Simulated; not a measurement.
# Density of states of amorphous SiO₁.₇

Amorphous SiO₁.₇. The cell has 154 atoms. It was melted and quenched with a classical force field, then relaxed with the functional used here. Computed with PBE (a plane-wave cutoff of 420 eV and the Γ point alone). The curves show what each element contributes.

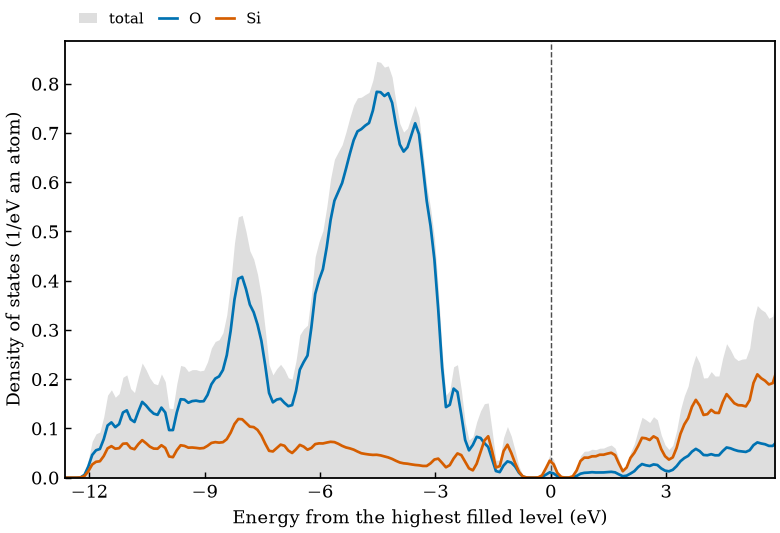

The gap between the highest filled and the lowest empty level is 0.8 eV. Only the Γ point was run; other k-points may narrow this a little. The uppermost 1.5 eV of filled states are a mix of Si p (35 %), O p (35 %) and Si s (30 %). The coloured curves come from projections on atomic orbitals, which miss part of the empty states. PBE as a rule gives too small a gap. This cell is one sample of the disorder; single levels at the edges of the gap, and with them its width, differ from sample to sample.

Cost of the run (SCF and DOS, PBE, Si57O97, 154 atoms, k-mesh 1×1×1, cutoff 420 eV): 16 s of wall time on 8 threads of AMD EPYC 9B45 (Zen 5), shared host.
